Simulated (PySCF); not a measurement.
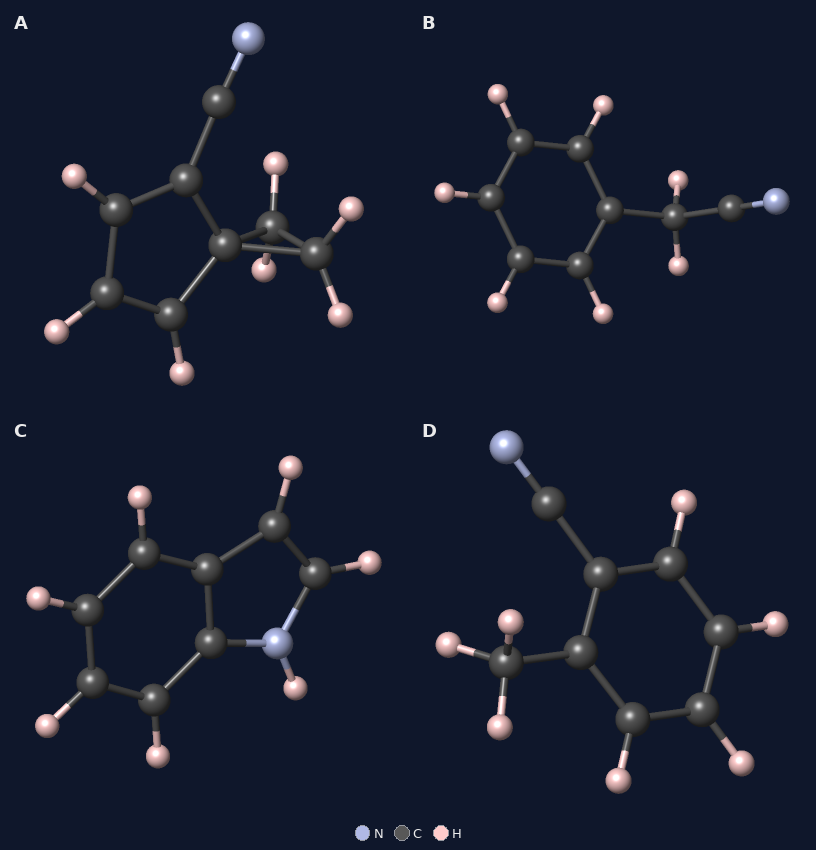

The picture comes from a calculation with PySCF.

```xyz
16
charge 0, multiplicity 1
N     3.0254   -0.1399    1.5917
C     2.4167   -0.1949    0.6091
C     1.6397   -0.2588   -0.6269
C     0.1612   -0.0284   -0.3998
C    -0.6890   -1.1058   -0.1382
C    -2.0474   -0.8934    0.0868
C    -2.5671    0.3995    0.0547
C    -1.7232    1.4787   -0.2033
C    -0.3652    1.2655   -0.4289
H     1.8123   -1.2439   -1.0884
H     2.0460    0.4925   -1.3224
H    -0.2841   -2.1211   -0.1097
H    -2.7034   -1.7435    0.2878
H    -3.6324    0.5666    0.2298
H    -2.1244    2.4945   -0.2300
H     0.2943    2.1146   -0.6285
```

Which panel shows the molecule in this file?

Answer. B. The file holds C8H7N, `N#CCc1ccccc1`.

Run times: 4 timed runs behind this (inputs of 16 atoms) took 55 to 97 s of wall time each, on one thread (processor not recorded).
